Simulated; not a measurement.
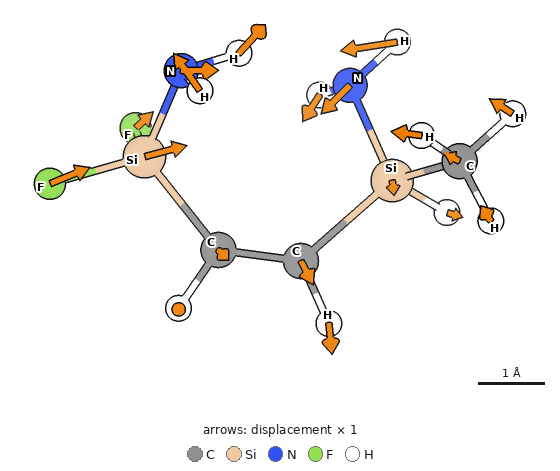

A relaxation of C3H10F2N2Si2 (coarse preliminary run). The starting structure is drawn; orange arrows show the displacements, at their true length. The two geometries are superimposed by the best rigid fit.

A ball-and-stick model, seen at a tilt.

The start comes from a force field.

These are results of an electronic-structure code, RKS PBE-D4/def2-SVP, not measurements. (force threshold 0.03 eV/Å; at most 200 steps)

What happened in the run?

An H atom moves most after the best rigid fit: 0.92 Å. By element the largest moves are H 0.92 Å, Si 0.69 Å, F 0.69 Å, N 0.68 Å, C 0.47 Å. Near-neighbour distances that change, for instance: N–Si 3.443 → 2.295 Å, Si–Si 3.839 → 3.287 Å, N–Si 1.686 → 1.802 Å, C–Si 1.782 → 1.880 Å. Bond angles that change, for instance: Si–N–H 106.8° → 125.6°, Si–C–C 131.3° → 115.6°, Si–C–H 108.6° → 123.6°. After 23 accepted moves (25 points after the start) the energy has fallen by 1.023 eV. The largest force component goes from 3.6 to 0.015 eV/Å. The line search rejected the trial steps at points 10, 19 of the run, counted from 0. The run took about 100 s of wall time on a shared GPU.

Hardware: one NVIDIA H100 GPU, with 4 threads (processor not recorded). The GPU was shared with other jobs. The program was a development build.
